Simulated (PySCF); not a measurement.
# BP₂H₇: electronic excitations at several levels of theory

How much do the electronic excitations of BP₂H₇ (`P[BH2-][PH3+]`) depend on the level of theory, and what does each level cost?

Computed with PySCF 2.14.0, with density-fitted response routines of our own, on a single molecule in the gas phase. Atoms count from 0, in the outputs and in this text.

## (1) The starting structure

10 atoms, charge 0, multiplicity 1; geometry from: GFN2-xTB. The atoms were then displaced at random by about 0.01 Å, so the start is not that level's minimum.

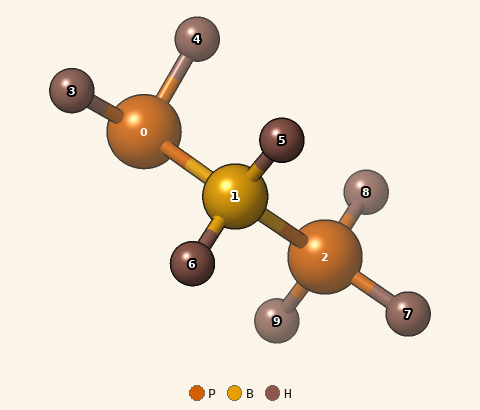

As it starts; phosphorus orange, boron amber, hydrogen brown, atoms numbered.

## (2) Relaxing the molecule at PBE0-D3(BJ)/def2-SVP

What the job is given:

```
{"job": {"xc": "PBE0", "basis": "def2-SVP", "d3": "d3bj", "grid": 1, "shake": 0.01, "kind": "geom"}, "charge": 0, "multiplicity": 1}
P      1.534730     0.636040     0.588560
B      0.306860    -0.769120    -0.104860
P     -1.311140     0.027930     0.589970
H      2.755650     0.105940     0.209570
H      1.476500     1.475580    -0.545990
H      0.228740    -0.842880    -1.283550
H      0.476950    -1.789420     0.481750
H     -2.576530    -0.440320     0.459230
H     -1.540590     1.342450     0.240810
H     -1.300730     0.232880     1.972220
```

On the command line:

```sh
> OMP_NUM_THREADS=1 python probes_run.py task.json out
```

The driver reads the jobs from task.json and runs them one after another.

The log of the run:

```text
step   0  E = -711.20466812  max force = 0.028884
step   1  E = -711.21137009  max force = 0.009015
step   2  E = -711.21193388  max force = 0.001716
step   3  E = -711.21211617  max force = 0.001858
step   4  E = -711.21221980  max force = 0.001964
step   5  E = -711.21225257  max force = 0.000704
step   6  E = -711.21226015  max force = 0.000136
optimisation converged
```

Wall time 16 s (1 thread of Arm Neoverse V1, shared host); peak memory 0.37 GiB.

Along the way:

```
step  energy from step 0 (eV)  largest force component (eV/Å)
   0                   0.0000                          1.4853
   1                  -0.1824                          0.4636
   2                  -0.1977                          0.0882
   3                  -0.2027                          0.0955
   4                  -0.2055                          0.1010
   5                  -0.2064                          0.0362
   6                  -0.2066                          0.0070
```

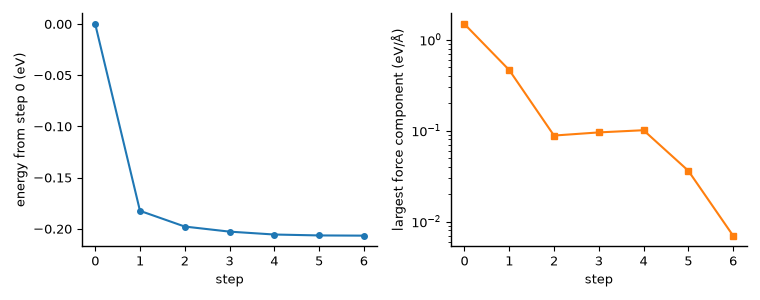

Energy and force, step by step.

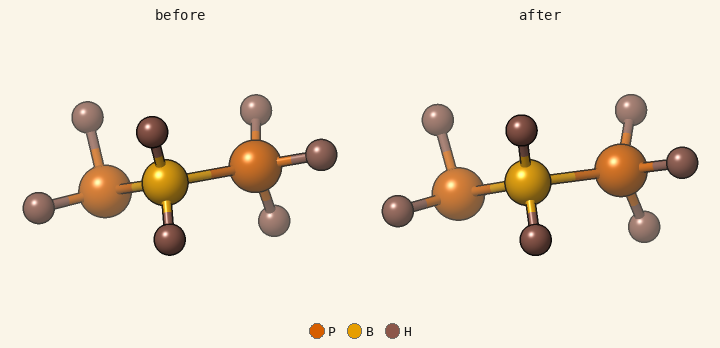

The geometry before (left) and after (right).

Distances of close pairs at the start and the end, largest changes first:

| bond | before (Å) | after (Å) | change (Å) |
| --- | --- | --- | --- |
| P2–H7 | 1.356 | 1.417 | +0.062 |
| P0–H3 | 1.384 | 1.426 | +0.043 |
| P2–H8 | 1.379 | 1.417 | +0.038 |
| B1–H5 | 1.184 | 1.218 | +0.035 |
| B1–H6 | 1.189 | 1.222 | +0.033 |
| P2–H9 | 1.397 | 1.415 | +0.018 |
| P0–H4 | 1.413 | 1.430 | +0.017 |
| P0–B1 | 1.991 | 1.981 | -0.009 |

The final coordinates are the input of the step that follows.

```csv
at the end point,value
point group (found at 0.08 Å tolerance),C1
"rotational constants (GHz, main isotopes)","17.866, 2.812, 2.591"
dipole moment (D),4.41
```

## (3) TDDFT and polarisability: wB97X-D/def2-SVPD

What the job is given:

```
{"job": {"kind": "uv", "xc": "wB97X-D", "basis": "def2-SVPD", "ip": true}, "charge": 0, "multiplicity": 1}
P      1.817428     0.701851     0.415890
B      0.418764    -0.563450    -0.190746
P     -1.234321     0.112057     0.535588
H      2.919044    -0.065880    -0.065686
H      1.815897     1.582892    -0.710380
H      0.212220    -0.675569    -1.386323
H      0.530634    -1.629345     0.395572
H     -2.418165    -0.626048     0.286421
H     -1.657480     1.404178     0.136109
H     -1.295445     0.252357     1.942781
```

With the program's defaults for keys left out, this is: TDDFT wB97X-D/def2-SVPD, vertical, gas phase, core orbitals frozen in the response.

The log of the run:

```text
coarse grid: 8680 points
cycle   1  E = -711.3882484864  dE = -3.538e-02  |g| = 2.610e-01  |ddm| = 3.165e+00
cycle   2  E = -711.4130281844  dE = -2.478e-02  |g| = 1.427e-01  |ddm| = 9.173e-01
cycle   3  E = -711.4202119885  dE = -7.184e-03  |g| = 2.578e-02  |ddm| = 3.041e-01
cycle   4  E = -711.4204969113  dE = -2.849e-04  |g| = 6.695e-03  |ddm| = 8.876e-02
cycle   5  E = -711.4205200622  dE = -2.315e-05  |g| = 2.361e-03  |ddm| = 2.151e-02
cycle   6  E = -711.4205226359  dE = -2.574e-06  |g| = 4.828e-04  |ddm| = 7.073e-03
final grid: 72664 points
cycle   7  E = -711.5035745577  dE = -5.394e-05  |g| = 3.208e-03  |ddm| = 9.461e-02
cycle   8  E = -711.5035772163  dE = -2.659e-06  |g| = 1.810e-03  |ddm| = 1.147e-02
cycle   9  E = -711.5035783867  dE = -1.170e-06  |g| = 3.729e-04  |ddm| = 3.890e-03
cycle  10  E = -711.5035784543  dE = -6.755e-08  |g| = 7.001e-05  |ddm| = 1.461e-03
cycle  11  E = -711.5035784571  dE = -2.853e-09  |g| = 2.371e-05  |ddm| = 3.182e-04
cycle  12  E = -711.5035784575  dE = -3.919e-10  |g| = 5.256e-06  |ddm| = 1.463e-04
converged SCF energy = -711.5035784575

Static polarisability (au): isotropic 74.004, principal 62.799 68.936 90.278

Singlet excitations
state   eV       nm        f      main configurations
  1   5.5763    222.3   0.00949   H->L+1 0.48, H->L 0.44
  2   6.0762    204.0   0.03788   H->L+1 0.38, H->L 0.37, H->L+3 0.09
  3   6.4035    193.6   0.00807   H->L+2 0.89
  4   6.6117    187.5   0.02230   H->L+3 0.45, H->L+4 0.31, H->L+1 0.09
  5   6.8707    180.5   0.03254   H->L+4 0.51, H->L+3 0.35
  6   7.3971    167.6   0.07618   H-1->L+1 0.45, H-1->L 0.42
  7   7.5233    164.8   0.08875   H->L+5 0.57, H->L+6 0.20
  8   7.6612    161.8   0.02024   H-1->L 0.35, H-1->L+1 0.35
  9   7.8321    158.3   0.00878   H-2->L+1 0.21, H-1->L+2 0.20, H->L+7 0.19
 10   7.8372    158.2   0.00306   H-1->L+2 0.55, H->L+7 0.12, H->L+8 0.10

Triplet excitations (Tamm-Dancoff, eV): 5.1373 5.6057 6.1985 6.3714
Vertical ionisation energy (delta-SCF) = 8.5896 eV
```

Wall time 17 s (1 thread of Arm Neoverse V1, shared host); peak memory 0.58 GiB.

Frontier orbitals and where they lie:

```csv
orbital,eV,atoms
HOMO−3,-11.41,"B1 34 %, H5 25 %, P2 15 %"
HOMO−2,-10.66,"B1 26 %, P0 17 %, H6 17 %"
HOMO−1,-10.14,"P0 31 %, B1 28 %, H4 10 %"
HOMO,-8.25,"P0 64 %, B1 16 %, H4 6 %"
LUMO,1.51,"P2 26 %, B1 24 %, H7 19 %"
LUMO+1,1.76,"P2 40 %, H9 15 %, H8 12 %"
LUMO+2,2.05,"P2 45 %, H8 23 %, H9 9 %"
```

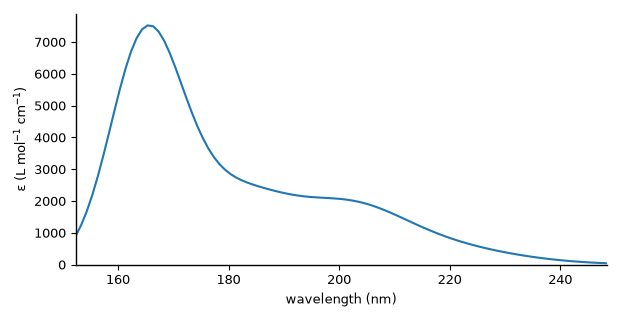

Absorption spectrum: each of the 10 states is a Gaussian band of 0.4 eV half-width at 1/e. Beyond the last state computed it falls off for lack of states.

Further results of this job:

| property | computed |
| --- | --- |
| dipole moment (D) | 4.36 |
| polarisability (Å³) | 10.97 |
| HOMO–LUMO gap (eV) | 9.76 |
| −ε(HOMO) (eV) | 8.25 |

## (4) Excited states and response: LC-wPBE/def2-SVPD

Settings changed since step 3:

```diff
@@ -1,2 +1,2 @@
-{"job": {"kind": "uv", "xc": "wB97X-D", "basis": "def2-SVPD", "ip": true}, "charge": 0, "multiplicity": 1}
+{"job": {"kind": "uv", "xc": "LC-wPBE", "basis": "def2-SVPD", "ip": true}, "charge": 0, "multiplicity": 1}
 P      1.817428     0.701851     0.415890
```

With the program's defaults for keys left out, this is: TDDFT LC-wPBE/def2-SVPD, vertical, gas phase, core orbitals frozen in the response.

The log of the run:

```text
coarse grid: 8680 points
cycle   1  E = -711.1476309152  dE = -1.631e-02  |g| = 2.758e-01  |ddm| = 3.171e+00
cycle   2  E = -711.1796355668  dE = -3.200e-02  |g| = 1.135e-01  |ddm| = 8.293e-01
cycle   3  E = -711.1842480075  dE = -4.612e-03  |g| = 3.023e-02  |ddm| = 2.958e-01
cycle   4  E = -711.1846813774  dE = -4.334e-04  |g| = 6.679e-03  |ddm| = 1.078e-01
cycle   5  E = -711.1847101066  dE = -2.873e-05  |g| = 2.433e-03  |ddm| = 2.255e-02
cycle   6  E = -711.1847131822  dE = -3.076e-06  |g| = 5.386e-04  |ddm| = 6.918e-03
final grid: 72664 points
cycle   7  E = -711.2908182504  dE = -2.419e-05  |g| = 3.110e-03  |ddm| = 8.431e-02
cycle   8  E = -711.2908203719  dE = -2.122e-06  |g| = 1.480e-03  |ddm| = 7.097e-03
cycle   9  E = -711.2908209687  dE = -5.967e-07  |g| = 1.876e-04  |ddm| = 3.689e-03
cycle  10  E = -711.2908209916  dE = -2.295e-08  |g| = 7.708e-05  |ddm| = 7.073e-04
cycle  11  E = -711.2908209953  dE = -3.662e-09  |g| = 1.594e-05  |ddm| = 2.327e-04
cycle  12  E = -711.2908209955  dE = -1.941e-10  |g| = 4.476e-06  |ddm| = 5.046e-05
converged SCF energy = -711.2908209955

Static polarisability (au): isotropic 72.136, principal 61.615 67.311 87.481

Singlet excitations
state   eV       nm        f      main configurations
  1   5.9590    208.1   0.01343   H->L+1 0.59, H->L 0.22
  2   6.5106    190.4   0.04448   H->L 0.40, H->L+2 0.22, H->L+4 0.11
  3   7.0504    175.9   0.07633   H->L+4 0.41, H->L+1 0.19, H->L 0.09
  4   7.2760    170.4   0.00104   H->L+3 0.69, H->L+2 0.13
  5   7.4167    167.2   0.01666   H->L+2 0.36, H->L+4 0.17, H->L+3 0.14
  6   7.8055    158.8   0.11357   H-1->L+1 0.57, H-1->L 0.22
  7   7.9614    155.7   0.07189   H->L+6 0.30, H->L+5 0.29, H->L+10 0.08
  8   8.1314    152.5   0.04092   H-1->L 0.30, H-1->L+1 0.11, H->L+5 0.09
  9   8.2523    150.2   0.02381   H->L+8 0.33, H-1->L 0.18, H->L+9 0.18
 10   8.2875    149.6   0.00211   H-2->L+1 0.47, H-1->L+1 0.09, H-1->L+3 0.09

Triplet excitations (Tamm-Dancoff, eV): 5.1498 5.6417 6.4374 7.0106
Vertical ionisation energy (delta-SCF) = 8.5775 eV
```

Run time: 24 s. Hardware: 1 thread of Arm Neoverse V1, shared host; peak memory 0.56 GiB.

In short: HOMO -9.01 eV, LUMO 1.69 eV; lowest singlet 5.96 eV.

## (5) Excited states and response: PBE0/6-31G*

Settings changed since step 4:

```diff
@@ -1,2 +1,2 @@
-{"job": {"kind": "uv", "xc": "LC-wPBE", "basis": "def2-SVPD", "ip": true}, "charge": 0, "multiplicity": 1}
+{"job": {"kind": "uv", "xc": "PBE0", "basis": "6-31G*"}, "charge": 0, "multiplicity": 1}
 P      1.817428     0.701851     0.415890
```

With the program's defaults for keys left out, this is: TDDFT PBE0/6-31G*, vertical, gas phase, core orbitals frozen in the response.

The log of the run:

```text
coarse grid: 8680 points
cycle   1  E = -711.3845548358  dE = -2.779e-02  |g| = 3.244e-01  |ddm| = 2.584e+00
cycle   2  E = -711.3813440133  dE =  3.211e-03  |g| = 3.442e-01  |ddm| = 1.095e+00
cycle   3  E = -711.4269104813  dE = -4.557e-02  |g| = 2.601e-02  |ddm| = 5.781e-01
cycle   4  E = -711.4271308669  dE = -2.204e-04  |g| = 8.914e-03  |ddm| = 5.695e-02
cycle   5  E = -711.4271594360  dE = -2.857e-05  |g| = 2.481e-03  |ddm| = 1.899e-02
cycle   6  E = -711.4271616018  dE = -2.166e-06  |g| = 3.503e-04  |ddm| = 3.975e-03
final grid: 72664 points
cycle   7  E = -711.3892413483  dE = -1.067e-05  |g| = 4.595e-03  |ddm| = 1.866e-02
cycle   8  E = -711.3892414553  dE = -1.070e-07  |g| = 4.574e-03  |ddm| = 1.142e-02
cycle   9  E = -711.3892485381  dE = -7.083e-06  |g| = 4.082e-04  |ddm| = 6.162e-03
cycle  10  E = -711.3892486016  dE = -6.349e-08  |g| = 6.209e-05  |ddm| = 7.806e-04
cycle  11  E = -711.3892486029  dE = -1.240e-09  |g| = 1.788e-05  |ddm| = 1.009e-04
cycle  12  E = -711.3892486030  dE = -1.230e-10  |g| = 3.298e-06  |ddm| = 3.570e-05
converged SCF energy = -711.3892486030

Static polarisability (au): isotropic 61.290, principal 50.455 55.760 77.656

Singlet excitations
state   eV       nm        f      main configurations
  1   5.3664    231.0   0.00712   H->L 0.99
  2   5.7464    215.8   0.00326   H->L+1 0.99
  3   6.4510    192.2   0.02622   H->L+2 0.96
  4   6.8236    181.7   0.02382   H->L+3 0.83, H->L+4 0.08
  5   7.2404    171.2   0.05104   H->L+4 0.47, H-1->L 0.34, H->L+3 0.10
  6   7.3602    168.5   0.02136   H-1->L 0.47, H->L+4 0.36, H-1->L+1 0.09
  7   7.5613    164.0   0.02501   H-1->L+1 0.83
  8   7.8595    157.8   0.01433   H-2->L 0.54, H->L+5 0.33
  9   7.9669    155.6   0.08823   H->L+5 0.35, H-1->L+2 0.28, H-2->L 0.21
 10   8.1671    151.8   0.03202   H-2->L+1 0.72, H-2->L 0.08

Triplet excitations (Tamm-Dancoff, eV): 4.9291 5.6461 5.7027 6.0700
```

It took 3.7 s on 1 thread of Arm Neoverse V1, shared host; peak memory 0.38 GiB.

This run: HOMO -6.27 eV, LUMO 0.30 eV; lowest singlet 5.37 eV.

## (6) Ultraviolet spectrum: PBE0/def2-SVP

Settings changed since step 5:

```diff
@@ -1,2 +1,2 @@
-{"job": {"kind": "uv", "xc": "PBE0", "basis": "6-31G*"}, "charge": 0, "multiplicity": 1}
+{"job": {"kind": "uv", "xc": "PBE0", "basis": "def2-SVP"}, "charge": 0, "multiplicity": 1}
 P      1.817428     0.701851     0.415890
```

With the program's defaults for keys left out, this is: TDDFT PBE0/def2-SVP, vertical, gas phase, core orbitals frozen in the response.

The log of the run:

```text
coarse grid: 8680 points
cycle   1  E = -711.0866352358  dE = -5.852e-02  |g| = 3.101e-01  |ddm| = 2.748e+00
cycle   2  E = -711.0840557538  dE =  2.579e-03  |g| = 3.280e-01  |ddm| = 1.121e+00
cycle   3  E = -711.1253615436  dE = -4.131e-02  |g| = 2.650e-02  |ddm| = 5.331e-01
cycle   4  E = -711.1255921220  dE = -2.306e-04  |g| = 1.008e-02  |ddm| = 6.517e-02
cycle   5  E = -711.1256277968  dE = -3.567e-05  |g| = 2.374e-03  |ddm| = 2.323e-02
cycle   6  E = -711.1256297139  dE = -1.917e-06  |g| = 4.051e-04  |ddm| = 4.009e-03
final grid: 72664 points
cycle   7  E = -711.2048481526  dE = -1.403e-05  |g| = 4.058e-03  |ddm| = 2.516e-02
cycle   8  E = -711.2048479050  dE =  2.476e-07  |g| = 4.075e-03  |ddm| = 1.092e-02
cycle   9  E = -711.2048534873  dE = -5.582e-06  |g| = 4.020e-04  |ddm| = 5.881e-03
cycle  10  E = -711.2048535477  dE = -6.038e-08  |g| = 5.645e-05  |ddm| = 6.964e-04
cycle  11  E = -711.2048535487  dE = -1.036e-09  |g| = 1.977e-05  |ddm| = 1.141e-04
cycle  12  E = -711.2048535488  dE = -1.459e-10  |g| = 3.679e-06  |ddm| = 4.155e-05
converged SCF energy = -711.2048535488

Static polarisability (au): isotropic 62.862, principal 52.497 57.910 78.180

Singlet excitations
state   eV       nm        f      main configurations
  1   5.3808    230.4   0.00306   H->L 0.99
  2   5.7996    213.8   0.00532   H->L+1 1.00
  3   6.0132    206.2   0.02192   H->L+2 0.99
  4   6.8673    180.5   0.01967   H->L+3 0.91
  5   7.3008    169.8   0.02741   H-1->L 0.77
  6   7.4200    167.1   0.04059   H->L+4 0.87
  7   7.5943    163.3   0.02406   H-1->L+1 0.89
  8   7.7683    159.6   0.00377   H-1->L+2 0.95
  9   7.8596    157.7   0.09358   H-2->L 0.74
 10   7.9346    156.3   0.02501   H->L+5 0.91

Triplet excitations (Tamm-Dancoff, eV): 4.9912 5.7228 5.7577 5.9779
```

It took 4.8 s on 1 thread of Arm Neoverse V1, shared host; peak memory 0.43 GiB.

This run: HOMO -6.30 eV, LUMO 0.25 eV; lowest singlet 5.38 eV.

## (7) Ultraviolet spectrum: PBE0/def2-TZVP

Settings changed since step 6:

```diff
@@ -1,2 +1,2 @@
-{"job": {"kind": "uv", "xc": "PBE0", "basis": "def2-SVP"}, "charge": 0, "multiplicity": 1}
+{"job": {"kind": "uv", "xc": "PBE0", "basis": "def2-TZVP"}, "charge": 0, "multiplicity": 1}
 P      1.817428     0.701851     0.415890
```

Level: TDDFT PBE0/def2-TZVP, vertical, gas phase, core orbitals frozen in the response.

The log of the run:

```text
coarse grid: 8680 points
cycle   1  E = -711.4268908640  dE = -4.242e-02  |g| = 3.536e-01  |ddm| = 2.074e+00
cycle   2  E = -711.4159872614  dE =  1.090e-02  |g| = 3.867e-01  |ddm| = 8.930e-01
cycle   3  E = -711.4703435951  dE = -5.436e-02  |g| = 4.089e-02  |ddm| = 4.868e-01
cycle   4  E = -711.4708036506  dE = -4.601e-04  |g| = 1.168e-02  |ddm| = 4.407e-02
cycle   5  E = -711.4708437274  dE = -4.008e-05  |g| = 4.116e-03  |ddm| = 1.536e-02
cycle   6  E = -711.4708480793  dE = -4.352e-06  |g| = 8.150e-04  |ddm| = 4.002e-03
final grid: 72664 points
cycle   7  E = -711.4703776199  dE = -2.282e-05  |g| = 6.044e-03  |ddm| = 2.854e-02
cycle   8  E = -711.4703773191  dE =  3.008e-07  |g| = 5.594e-03  |ddm| = 9.030e-03
cycle   9  E = -711.4703851103  dE = -7.791e-06  |g| = 6.843e-04  |ddm| = 5.086e-03
cycle  10  E = -711.4703852760  dE = -1.657e-07  |g| = 9.571e-05  |ddm| = 7.833e-04
cycle  11  E = -711.4703852785  dE = -2.467e-09  |g| = 3.941e-05  |ddm| = 1.190e-04
cycle  12  E = -711.4703852790  dE = -5.285e-10  |g| = 7.471e-06  |ddm| = 4.292e-05
converged SCF energy = -711.4703852790

Static polarisability (au): isotropic 71.049, principal 59.035 65.653 88.458

Singlet excitations
state   eV       nm        f      main configurations
  1   5.1211    242.1   0.00365   H->L 0.99
  2   5.5899    221.8   0.00537   H->L+1 0.92
  3   5.7205    216.7   0.02660   H->L+2 0.91
  4   6.2304    199.0   0.00999   H->L+3 0.95
  5   6.5547    189.2   0.03048   H->L+4 0.88
  6   7.0088    176.9   0.05913   H-1->L 0.83
  7   7.2971    169.9   0.03796   H-1->L+1 0.51, H->L+5 0.44
  8   7.3136    169.5   0.04472   H->L+5 0.42, H-1->L+1 0.36
  9   7.3919    167.7   0.00263   H-1->L+2 0.84, H->L+6 0.10
 10   7.4938    165.4   0.03563   H-2->L 0.66, H->L+6 0.11

Triplet excitations (Tamm-Dancoff, eV): 4.6969 5.2810 5.5294 5.7422
```

Run time: 10 s. Hardware: 1 thread of Arm Neoverse V1, shared host; peak memory 0.61 GiB.

In short: HOMO -6.44 eV, LUMO -0.11 eV; lowest singlet 5.12 eV.

## (8) Ultraviolet spectrum: PBE0/aug-cc-pVDZ

Settings changed since step 7:

```diff
@@ -1,2 +1,2 @@
-{"job": {"kind": "uv", "xc": "PBE0", "basis": "def2-TZVP"}, "charge": 0, "multiplicity": 1}
+{"job": {"kind": "uv", "xc": "PBE0", "basis": "aug-cc-pVDZ"}, "charge": 0, "multiplicity": 1}
 P      1.817428     0.701851     0.415890
```

Method: TDDFT PBE0/aug-cc-pVDZ, vertical, gas phase, core orbitals frozen in the response.

The log of the run:

```text
coarse grid: 8680 points
cycle   1  E = -711.3844664868  dE = -2.012e-03  |g| = 3.207e-01  |ddm| = 7.073e+00
cycle   2  E = -711.3754166497  dE =  9.050e-03  |g| = 3.585e-01  |ddm| = 2.424e+00
cycle   3  E = -711.4257001669  dE = -5.028e-02  |g| = 2.929e-02  |ddm| = 1.165e+00
cycle   4  E = -711.4259903559  dE = -2.902e-04  |g| = 1.143e-02  |ddm| = 1.211e-01
cycle   5  E = -711.4260386112  dE = -4.826e-05  |g| = 2.665e-03  |ddm| = 3.868e-02
cycle   6  E = -711.4260410767  dE = -2.465e-06  |g| = 4.913e-04  |ddm| = 1.054e-02
final grid: 72664 points
cycle   7  E = -711.4407577018  dE = -1.394e-05  |g| = 4.346e-03  |ddm| = 1.252e-01
cycle   8  E = -711.4407569578  dE =  7.440e-07  |g| = 4.525e-03  |ddm| = 3.390e-02
cycle   9  E = -711.4407638625  dE = -6.905e-06  |g| = 4.546e-04  |ddm| = 1.515e-02
cycle  10  E = -711.4407639442  dE = -8.168e-08  |g| = 6.480e-05  |ddm| = 1.439e-03
cycle  11  E = -711.4407639455  dE = -1.318e-09  |g| = 2.438e-05  |ddm| = 3.097e-04
cycle  12  E = -711.4407639458  dE = -2.302e-10  |g| = 5.532e-06  |ddm| = 1.003e-04
converged SCF energy = -711.4407639458

Static polarisability (au): isotropic 76.693, principal 64.442 71.589 94.048

Singlet excitations
state   eV       nm        f      main configurations
  1   4.9744    249.2   0.01501   H->L 0.87, H->L+1 0.10
  2   5.1887    239.0   0.00885   H->L+1 0.88, H->L 0.11
  3   5.5424    223.7   0.01286   H->L+2 0.97
  4   5.6614    219.0   0.00426   H->L+3 0.96
  5   5.9856    207.1   0.07958   H->L+4 0.83, H->L+6 0.10
  6   6.2124    199.6   0.03692   H->L+5 0.87
  7   6.3455    195.4   0.02029   H->L+6 0.79, H->L+5 0.09
  8   6.6755    185.7   0.00954   H->L+7 0.82
  9   6.7352    184.1   0.03702   H-1->L 0.89
 10   6.9511    178.4   0.04040   H->L+9 0.41, H-1->L+1 0.37, H->L+8 0.11

Triplet excitations (Tamm-Dancoff, eV): 4.6934 4.9238 5.3463 5.5139
```

It took 10 s on 1 thread of Arm Neoverse V1, shared host; peak memory 0.62 GiB.

In short: HOMO -6.44 eV, LUMO -0.60 eV; lowest singlet 4.97 eV.

(Part 1 of 2 ends here.)
